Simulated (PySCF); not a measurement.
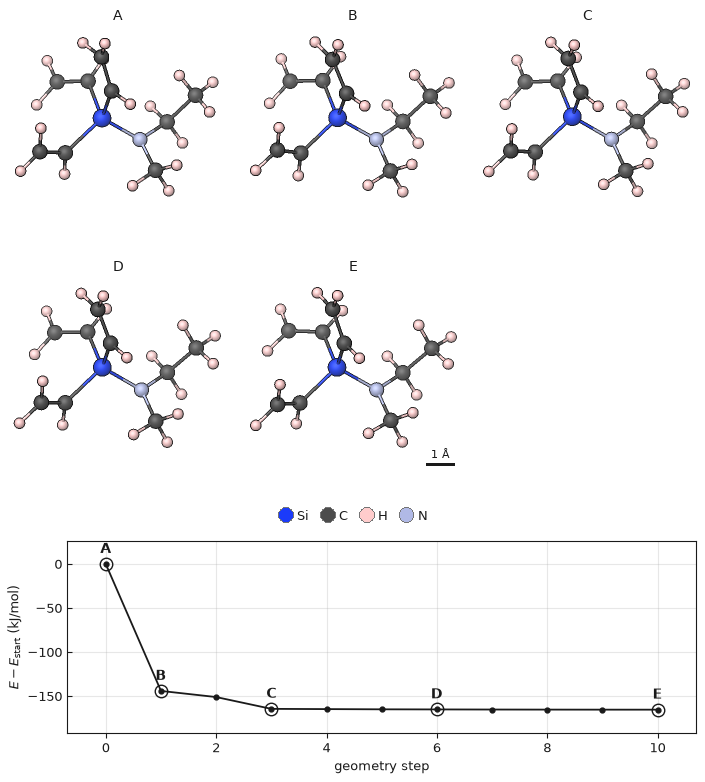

Frames of a relaxation of C$_{9}$H$_{17}$NSi, marked on the history of the run. The picture is a ball-and-stick view, seen at a tilt.

The start comes from GFN2-xTB. Its atoms were then displaced at random by about 0.03 Å.

Level of theory: PBE0-D3(BJ)/def2-SVP geometry optimisation, gas phase in PySCF. 

Q: Describe the path.

A: The atom that moves furthest after the best rigid fit is an H atom (0.30 Å). By element the largest moves are H 0.30 Å, C 0.18 Å, N 0.07 Å, Si 0.07 Å. Some distances before and after: C–H 0.983 → 1.099 Å, C–Si 1.984 → 1.881 Å, C–C 1.609 → 1.525 Å, N–Si 1.671 → 1.744 Å. Bond angles that change, for instance: C–C–H 112.9° → 121.4°, C–C–H 130.1° → 122.6°, Si–C–C 130.3° → 124.1°. After 10 geometry steps the energy has fallen by 165.3 kJ/mol. The run took 2.1 min on 2 threads of AMD EPYC 9R45 96-Core Processor, on a shared host. From step 0 to 1: a C atom moves most (0.27 Å), energy −144.0 kJ/mol. From step 1 to 3: an H atom moves most (0.19 Å), energy −20.3 kJ/mol. From step 3 to 6: an H atom moves most (0.07 Å), energy −0.64 kJ/mol. From step 6 to 10: an H atom moves most (0.20 Å), energy −0.28 kJ/mol.

```
step  E − E(0), kJ/mol
   0              0.00
   1           -144.02
   2           -150.96
   3           -164.37
   4           -164.63
   5           -164.89
   6           -165.00
   7           -165.13
   8           -165.21
   9           -165.26
  10           -165.29
```
